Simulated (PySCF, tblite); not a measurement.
**C5H11BrOSi: geometry, infrared bands and NMR shifts**

Aim: predict the infrared bands and NMR shifts of C5H11BrOSi (`C=C(CBr)[SiH2]COC`).

Computed with tblite 0.8.0 and PySCF 2.14.0, with density-fitted response routines of our own, on a single molecule in the gas phase. Atoms are numbered from 0 throughout.

### 1 The starting structure

19 atoms, charge 0, multiplicity 1; geometry from: force field or distance geometry start.

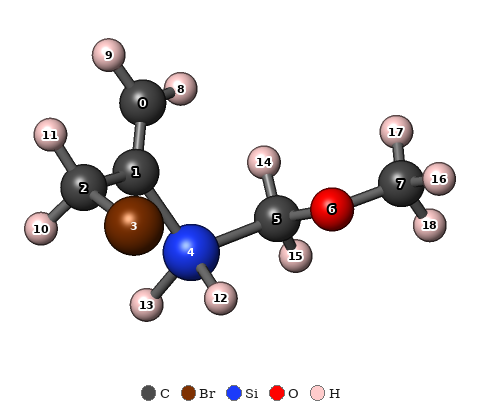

The starting geometry (carbon dark grey, bromine brown, silicon blue, oxygen red, hydrogen pink), atoms numbered; sticks join atoms by distance.

### 2 Relaxing the molecule with GFN2-xTB

What the job is given:

```
{"job": {"kind": "relax", "xc": "GFN2-xTB", "basis": "xTB"}, "charge": 0, "multiplicity": 1}
C     -1.637100     0.731300     1.306000
C     -1.666600     0.037600     0.167600
C     -2.807000    -0.872300    -0.138900
Br    -2.276400    -2.690600    -0.358200
Si    -0.308100     0.096100    -1.063500
C      1.270400     0.690400    -0.266000
O      1.881600    -0.438000     0.260300
C      3.086000    -0.199600     0.914200
H     -0.818800     1.400100     1.579700
H     -2.473000     0.675300     2.039600
H     -3.273800    -0.446400    -1.075400
H     -3.604700    -0.767600     0.662400
H      0.019200    -1.265000    -1.561800
H     -0.648900     0.887900    -2.262700
H      0.999200     1.409500     0.569000
H      1.929100     1.261300    -0.949500
H      3.446500    -1.196800     1.281800
H      2.992000     0.542900     1.695400
H      3.880600     0.153200     0.222800
```

Command:

```bash
$ OMP_NUM_THREADS=1 python probes_run.py task.json out
```

This one command runs all jobs of the session in turn.

What it wrote:

```text
step      E/eV     max force
  0    -710.91725    2.329
  1    -711.14230    0.982
  2    -711.18603    0.540
  3    -711.20660    0.429
  4    -711.22758    0.305
  5    -711.23642    0.304
  6    -711.24102    0.188
  7    -711.24479    0.144
  8    -711.24764    0.164
  9    -711.25092    0.168
 10    -711.25429    0.190
 11    -711.25743    0.186
 12    -711.26000    0.129
 13    -711.26245    0.153
 14    -711.26531    0.161
 15    -711.26825    0.192
 16    -711.27038    0.136
 17    -711.27173    0.097
 18    -711.27283    0.082
 19    -711.27390    0.094
 20    -711.27490    0.085
 21    -711.27580    0.080
 22    -711.27672    0.074
 23    -711.27779    0.097
 24    -711.27899    0.109
 25    -711.28015    0.090
 26    -711.28111    0.089
 27    -711.28192    0.068
 28    -711.28272    0.065
 29    -711.28356    0.065
 30    -711.28444    0.094
 31    -711.28533    0.082
 32    -711.28612    0.059
 33    -711.28680    0.066
 34    -711.28741    0.058
 35    -711.28803    0.066
 36    -711.28868    0.061
 37    -711.28927    0.051
 38    -711.28974    0.058
 39    -711.29016    0.053
 40    -711.29057    0.056
 41    -711.29097    0.058
 42    -711.29130    0.041
 43    -711.29156    0.039
 44    -711.29181    0.035
 45    -711.29211    0.045
 46    -711.29250    0.051
 47    -711.29294    0.066
 48    -711.29339    0.064
 49    -711.29384    0.046
 50    -711.29433    0.050
 51    -711.29492    0.065
 52    -711.29563    0.074
 53    -711.29642    0.059
 54    -711.29725    0.065
 55    -711.29809    0.065
 56    -711.29896    0.063
 57    -711.29985    0.077
 58    -711.30066    0.066
 59    -711.30129    0.084
 60    -711.30190    0.082
 61    -711.30260    0.070
 62    -711.30394    0.065
 63    -711.30482    0.065
 64    -711.30575    0.068
 65    -711.30616    0.069
 66    -711.30654    0.042
 67    -711.30675    0.037
 68    -711.30710    0.043
 69    -711.30731    0.036
 70    -711.30758    0.039
 71    -711.30781    0.043
 72    -711.30815    0.049
 73    -711.30859    0.064
 74    -711.30913    0.058
 75    -711.30964    0.049
 76    -711.31015    0.054
 77    -711.31070    0.079
 78    -711.31140    0.098
 79    -711.31211    0.068
 80    -711.31289    0.062
 81    -711.31324    0.065
 82    -711.31427    0.079
 83    -711.31545    0.079
 84    -711.31700    0.103
 85    -711.31856    0.093
 86    -711.32012    0.116
 87    -711.32183    0.163
 88    -711.32402    0.127
 89    -711.32618    0.101
 90    -711.32665    0.128
 91    -711.32795    0.089
 92    -711.32922    0.082
 93    -711.33097    0.074
 94    -711.33236    0.085
 95    -711.33368    0.096
 96    -711.33478    0.084
 97    -711.33568    0.087
 98    -711.33642    0.069
 99    -711.33709    0.076
100    -711.33779    0.077
101    -711.33841    0.048
102    -711.33889    0.050
103    -711.33965    0.090
104    -711.34032    0.058
105    -711.34105    0.086
106    -711.34168    0.048
107    -711.34212    0.082
108    -711.34257    0.044
109    -711.34306    0.043
110    -711.34363    0.046
111    -711.34416    0.059
112    -711.34499    0.066
113    -711.34610    0.085
114    -711.34747    0.110
115    -711.34830    0.117
116    -711.34954    0.081
117    -711.35016    0.053
118    -711.35061    0.063
119    -711.35112    0.054
120    -711.35154    0.049
121    -711.35224    0.054
122    -711.35305    0.081
123    -711.35420    0.090
124    -711.35543    0.085
125    -711.35655    0.077
126    -711.35712    0.081
127    -711.35818    0.080
128    -711.35881    0.059
129    -711.35969    0.039
130    -711.36006    0.040
131    -711.36055    0.045
132    -711.36097    0.048
133    -711.36148    0.057
134    -711.36208    0.065
135    -711.36273    0.067
136    -711.36333    0.069
137    -711.36380    0.044
138    -711.36414    0.035
139    -711.36438    0.039
140    -711.36458    0.034
141    -711.36480    0.031
142    -711.36513    0.044
143    -711.36565    0.051
144    -711.36642    0.051
145    -711.36729    0.062
146    -711.36807    0.070
147    -711.36863    0.063
148    -711.36909    0.053
149    -711.36956    0.041
150    -711.37009    0.037
151    -711.37043    0.032
152    -711.37062    0.034
153    -711.37074    0.029
154    -711.37086    0.039
155    -711.37100    0.043
156    -711.37118    0.043
157    -711.37141    0.047
158    -711.37167    0.061
159    -711.37198    0.069
160    -711.37229    0.056
161    -711.37255    0.036
162    -711.37276    0.031
163    -711.37296    0.044
164    -711.37320    0.058
165    -711.37347    0.051
166    -711.37367    0.028
167    -711.37377    0.019
168    -711.37383    0.018
169    -711.37390    0.022
170    -711.37398    0.021
171    -711.37406    0.021
172    -711.37411    0.017
173    -711.37414    0.016
174    -711.37418    0.013
175    -711.37421    0.012
176    -711.37423    0.012
177    -711.37425    0.012
178    -711.37427    0.011
179    -711.37429    0.012
180    -711.37432    0.012
181    -711.37434    0.011
182    -711.37437    0.013
183    -711.37442    0.013
184    -711.37446    0.015
185    -711.37449    0.011
186    -711.37451    0.008
```

Relaxation path: (not every step is listed)

```
step  energy from step 0 (eV)  largest force (eV/Å)
   0                   0.0000                2.3286
   1                  -0.2251                0.9819
   2                  -0.2688                0.5403
   3                  -0.2894                0.4294
   4                  -0.3103                0.3045
   5                  -0.3192                0.3039
   6                  -0.3238                0.1875
   7                  -0.3275                0.1442
   8                  -0.3304                0.1640
  25                  -0.3629                0.0900
  42                  -0.3741                0.0407
  59                  -0.3840                0.0837
  76                  -0.3929                0.0543
  93                  -0.4137                0.0738
 110                  -0.4264                0.0458
 127                  -0.4409                0.0796
 144                  -0.4492                0.0510
 161                  -0.4553                0.0364
 178                  -0.4570                0.0114
 181                  -0.4571                0.0114
 182                  -0.4571                0.0129
 183                  -0.4572                0.0131
 184                  -0.4572                0.0153
 185                  -0.4572                0.0106
 186                  -0.4573                0.0085
```

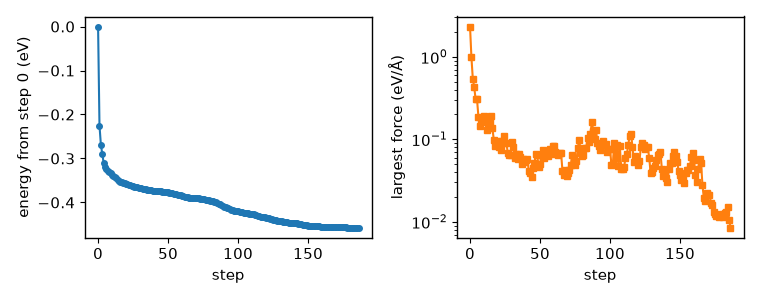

Energy and largest force along the relaxation.

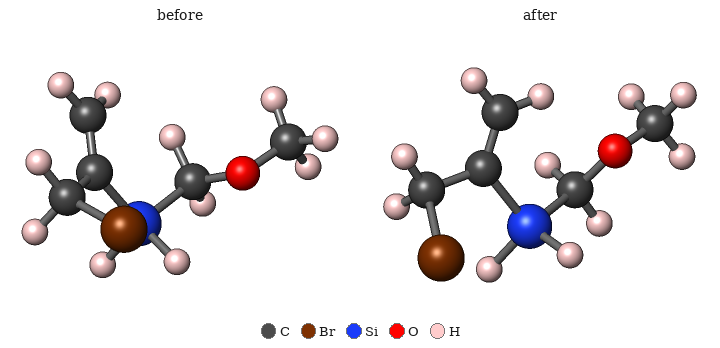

The geometry before (left) and after (right).

Close pairs (by a distance rule), those that changed most:

```
  bond  before (Å)  after (Å)  change (Å)
C1–Si4       1.834      1.894      +0.060
C2–Br3       1.907      1.956      +0.050
C2–H11       1.136      1.090      -0.045
C2–H10       1.130      1.090      -0.039
Si4–C5       1.866      1.903      +0.038
C5–H14       1.135      1.099      -0.036
C7–H16       1.122      1.089      -0.034
 C0–H9       1.114      1.081      -0.032
```

The next job starts from the end point, and lists it.

### 3 Infrared spectrum with GFN2-xTB

What the job is given:

```
{"job": {"kind": "ir", "xc": "GFN2-xTB", "basis": "xTB"}, "charge": 0, "multiplicity": 1}
C     -1.316927    -0.192405     1.568838
C     -1.580492    -0.239570     0.269416
C     -2.990137    -0.282681    -0.214674
Br    -3.281511    -1.850476    -1.348149
Si    -0.246654    -0.344101    -1.071415
C      1.319218     0.572039    -0.495449
O      1.809758    -0.139923     0.621266
C      3.026045     0.360035     1.109066
H     -0.302069    -0.155958     1.924041
H     -2.093833    -0.183383     2.320556
H     -3.219720     0.570301    -0.853754
H     -3.717006    -0.349167     0.595360
H      0.090417    -1.742018    -1.338950
H     -0.749546     0.332824    -2.278388
H      1.130646     1.619943    -0.224000
H      2.070433     0.581153    -1.295878
H      3.307400    -0.259911     1.958529
H      2.924198     1.404061     1.433719
H      3.809976     0.308488     0.342735
```

What it wrote:

```text
mode    cm-1     km/mol
  1      29.0      0.56
  2      46.6      1.79
  3      69.8      0.73
  4      76.8      4.64
  5     108.2      0.71
  6     136.3      2.92
  7     190.0      6.83
  8     228.5      2.63
  9     264.7      1.95
 10     334.0      0.47
 11     372.4      4.81
 12     422.5     17.72
 13     497.1     92.00
 14     555.1     23.62
 15     626.5      5.63
 16     652.9      2.01
 17     698.1    160.24
 18     725.8     13.84
 19     746.0    118.29
 20     788.2    145.01
 21     822.8    173.58
 22     895.0      2.30
 23     929.8     24.09
 24     964.6     12.57
 25     982.1     41.54
 26    1105.2     65.63
 27    1120.2      6.96
 28    1135.8      1.73
 29    1158.2      5.07
 30    1200.8     12.08
 31    1207.7     23.55
 32    1228.6     42.63
 33    1303.4      6.62
 34    1404.9      4.31
 35    1409.1      5.37
 36    1434.0      2.21
 37    1469.8      4.60
 38    1491.2      7.18
 39    1498.8      0.50
 40    1672.9      5.81
 41    2195.8    267.51
 42    2277.4    197.33
 43    2852.2     77.08
 44    2888.6     57.20
 45    2890.5     39.34
 46    2915.0     69.37
 47    2977.0      7.14
 48    2980.9     12.68
 49    3022.8     22.87
 50    3059.6     36.67
 51    3135.2      6.56
```

The strongest bands and the atoms that carry them (share of the mass-weighted mode):

```
cm⁻¹  km/mol                                  atoms
 497    92.0  H13 23 %, H12 22 %, Si4 19 %, C1 15 %
 698   160.2           H13 40 %, H12 32 %, H15 11 %
 746   118.3                     H12 42 %, H13 39 %
 788   145.0  C5 33 %, Si4 24 %, H14 23 %, H13 10 %
 823   173.6  H15 30 %, C5 21 %, H14 16 %, Si4 14 %
2196   267.5                               H13 97 %
2277   197.3                               H12 97 %
2852    77.1                     H14 62 %, H15 29 %
```

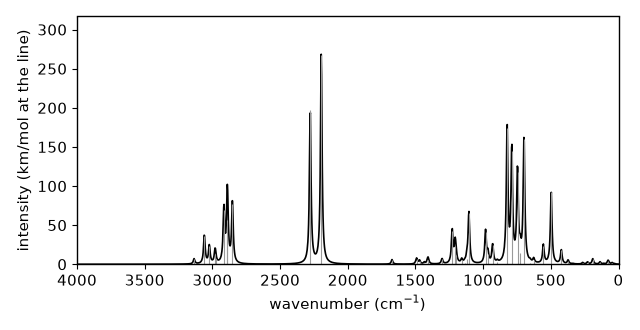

The infrared spectrum from these modes, unscaled. Lines are broadened to a width of 14 cm⁻¹ (Lorentzian).

### 4 Nuclear shieldings: PBE0/pcSseg-1

Settings changed since step 3:

```diff
@@ -1,2 +1,2 @@
-{"job": {"kind": "ir", "xc": "GFN2-xTB", "basis": "xTB"}, "charge": 0, "multiplicity": 1}
+{"job": {"kind": "nmr", "xc": "PBE0", "basis": "pcSseg-1"}, "charge": 0, "multiplicity": 1}
 C     -1.316927    -0.192405     1.568838
```

With the program's defaults for keys left out, this is: GIAO PBE0/pcSseg-1 NMR shielding, non-relativistic, gas phase.

What it wrote:

```text
coarse grid: 72016 points
cycle   1  E = -3134.8468129276  dE = -4.782e-01  |g| = 8.768e-01  |ddm| = 3.890e+00
cycle   2  E = -3134.7877213942  dE =  5.909e-02  |g| = 8.739e-01  |ddm| = 1.270e+00
cycle   3  E = -3134.9098653953  dE = -1.221e-01  |g| = 2.593e-01  |ddm| = 9.785e-01
cycle   4  E = -3134.9213121279  dE = -1.145e-02  |g| = 4.500e-02  |ddm| = 1.896e-01
cycle   5  E = -3134.9215783583  dE = -2.662e-04  |g| = 1.552e-02  |ddm| = 4.408e-02
cycle   6  E = -3134.9216342736  dE = -5.592e-05  |g| = 4.829e-03  |ddm| = 1.790e-02
cycle   7  E = -3134.9216394164  dE = -5.143e-06  |g| = 1.695e-03  |ddm| = 5.271e-03
final grid: 151344 points
cycle   8  E = -3134.9216471883  dE =  1.217e-06  |g| = 2.797e-03  |ddm| = 4.832e-03
cycle   9  E = -3134.9216427579  dE =  4.430e-06  |g| = 4.978e-03  |ddm| = 6.790e-03
cycle  10  E = -3134.9216492128  dE = -6.455e-06  |g| = 3.198e-04  |ddm| = 4.297e-03
cycle  11  E = -3134.9216492391  dE = -2.632e-08  |g| = 2.516e-05  |ddm| = 3.278e-04
cycle  12  E = -3134.9216492392  dE = -6.685e-11  |g| = 7.476e-06  |ddm| = 2.205e-05
converged SCF energy = -3134.9216492392

GIAO shielding tensors (ppm)
atom      isotropic    diamagn.    paramagn.     s11        s22        s33       span
  0 C       49.581     254.517    -204.937    -64.257     60.037    152.963    217.220
  1 C       35.148     262.201    -227.054    -76.897     20.569    161.772    238.670
  2 C      133.175     242.737    -109.562    103.972    142.215    153.337     49.365
  3 Br    2280.695    3122.317    -841.622   1802.144   2049.572   2990.368   1188.223
  4 Si     402.871     881.671    -478.801    374.408    402.821    431.383     56.975
  5 C      121.663     252.862    -131.199     84.503     99.571    180.917     96.413
  6 O      329.711     400.751     -71.040    318.182    328.972    341.979     23.797
  7 C      121.350     242.482    -121.132     89.118     90.937    183.996     94.878
  8 H       25.447      34.053      -8.605     21.623     25.349     29.370      7.747
  9 H       25.457      30.888      -5.430     22.101     24.801     29.471      7.370
 10 H       27.248      27.483      -0.236     21.973     26.175     33.595     11.622
 11 H       27.641      28.019      -0.378     21.218     27.048     34.656     13.438
 12 H       26.919      29.372      -2.453     22.354     27.747     30.657      8.303
 13 H       27.419      29.786      -2.367     23.014     27.985     31.257      8.243
 14 H       28.296      33.381      -5.085     25.160     27.469     32.261      7.100
 15 H       28.474      31.778      -3.304     24.702     27.812     32.909      8.207
 16 H       27.742      28.455      -0.714     23.584     25.060     34.581     10.998
 17 H       28.426      28.854      -0.429     24.536     26.293     34.448      9.912
 18 H       28.421      27.891       0.530     24.590     26.135     34.538      9.948
```

It took 88 s on 1 thread of Arm Neoverse N1, shared host; peak memory 1.1 GiB.

Shifts follow as δ = σ(reference) − σ, with reference shieldings (ppm) from runs at the same level and on the same kind of geometry: ¹H TMS 31.72, ¹³C TMS 186.9, ²⁹Si TMS 349.2, ¹⁷O H2O 336.1, ⁷⁹Br HBr 2622. The references are single molecules in the gas phase, so shifts against H2O, NH3, PH3, H3PO4 or CFCl3 are not on the usual liquid scales and can be off by tens of ppm. Atoms listed in one row are averaged.

```
        atoms                                  environment  σ (ppm)  δ (ppm)  δ scaled to CDCl3
           C1              fully substituted alkene carbon     35.1    151.8              146.2
           C0                         terminal =CH2 carbon     49.6    137.3              132.1
           C7                    methyl carbon bonded to O    121.4     65.6               62.1
           C5                   sp3 CH2 bonded to O and Si    121.7     65.3               61.8
           C2                 allylic sp3 CH2 bonded to Br    133.2     53.8               35.7
           H8           hydrogen on a terminal =CH2 carbon    25.45     6.27               6.02
           H9           hydrogen on a terminal =CH2 carbon    25.46     6.26               6.01
     H12, H13          hydrogen on a silicon bonded to 2 C    27.17     4.55                  –
     H10, H11  hydrogen on an allylic sp3 CH2 bonded to Br    27.44     4.27               4.13
H16, H17, H18      hydrogen on a methyl carbon bonded to O    28.20     3.52               3.42
     H14, H15    hydrogen on an sp3 CH2 bonded to O and Si    28.39     3.33               3.25
          Br3                          bromine bonded to C     2281      341                  –
          Si4                   silicon bonded to 2 C, 2 H    402.9    -53.7                  –
           O6                                 ether oxygen    329.7      6.4                  –
```

The scaled column applies a straight-line fit of computed shieldings to shifts measured in CDCl3, with any fitted terms for Cl, Br or S neighbours (root-mean-square error 0.16 ppm for H, 1.9 ppm for C).

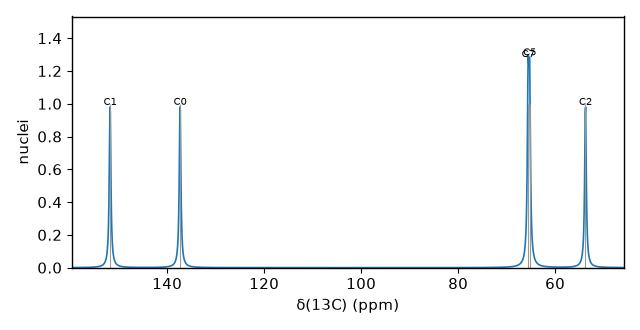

¹³C lines at the computed shifts, without couplings. Lines are broadened to a width of 0.39 ppm (Lorentzian).

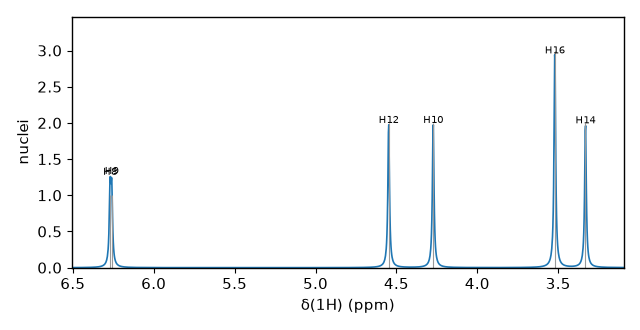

¹H lines at the computed shifts, without couplings. Lines are broadened to a width of 0.01 ppm (Lorentzian).

Charges from the same density, by scheme (e):

```
atoms  Mulliken    IAO  Hirshfeld  ESP fit
   C0     -0.07  -0.28      -0.08    -0.44
   C1     -0.55  -0.26      -0.09     0.24
   C2     -0.11  -0.28      -0.05    -0.70
  Br3     -0.19  -0.07      -0.04    -0.06
  Si4      0.76   0.76       0.31     0.17
   C5     -0.25  -0.33      -0.09     0.01
   O6     -0.53  -0.39      -0.13    -0.28
   C7     -0.02  -0.20      -0.04    -0.19
```

ESP fit charges:

C0 -0.44; C1 0.24; C2 -0.70; Br3 -0.06; Si4 0.17; C5 0.01; O6 -0.28; C7 -0.19; H8 0.18; H9 0.18; H10 0.27; H11 0.29; H12 -0.04; H13 -0.06; H14 0.04; H15 0.08; H16 0.13; H17 0.09; H18 0.09

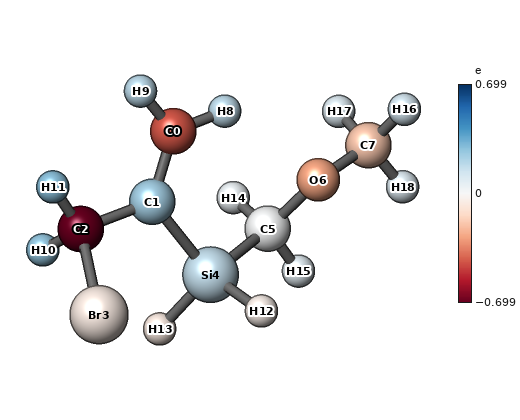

ESP fit charges, as colours on the atoms.

Mayer bond orders: C0–C1 1.98, C1–C2 1.01, C2–Br3 0.97, C1–Si4 0.82, Si4–C5 0.88, C5–O6 0.89, O6–C7 0.93.

### 5 What came out

| quantity | value |
| --- | --- |
| strongest single infrared mode (GFN2-xTB) | 2196 cm⁻¹, 268 km/mol |
| zero-point energy (GFN2-xTB) | 90.3 kcal/mol |
| ¹³C shifts against TMS (PBE0/pcSseg-1) | 151.8, 137.3, 65.6, 65.3, 53.8 ppm |
| ¹H shifts against TMS (PBE0/pcSseg-1, means over atoms taken as alike) | 6.27, 6.26, 4.55, 4.27, 3.52, 3.33 ppm |
| ⁷⁹Br shifts against HBr (PBE0/pcSseg-1) | 341 ppm |
| ²⁹Si shifts against TMS (PBE0/pcSseg-1) | -53.7 ppm |
| ¹⁷O shifts against H2O (PBE0/pcSseg-1) | 6.4 ppm |

**Reading.** Over 186 steps the energy fell by 0.457 eV; of the close pairs, C1–Si4 changed most, 1.834 to 1.894 Å. No mode is imaginary among the 51: a minimum at this level. The strongest single mode, at 2196 cm⁻¹, moves mainly H13. Unscaled tight-binding wavenumbers are off by several per cent, some by more. Its intensities can rank the bands wrongly. C2 stands next to heavy halogen, whose spin-orbit shielding this run leaves out, so the computed shift lies too far downfield, most of all for carbon beside Br or I. The most deshielded carbon is C1 (fully substituted alkene carbon), at 151.8 ppm: an sp2 carbon of a C=C bond. At PBE0/pcSseg-1: Shielding is most anisotropic at Br3 (span 1188 ppm, paramagnetic term -842 ppm). Spin-orbit coupling is left out, which matters for shieldings and couplings at and beside the heavy atoms.
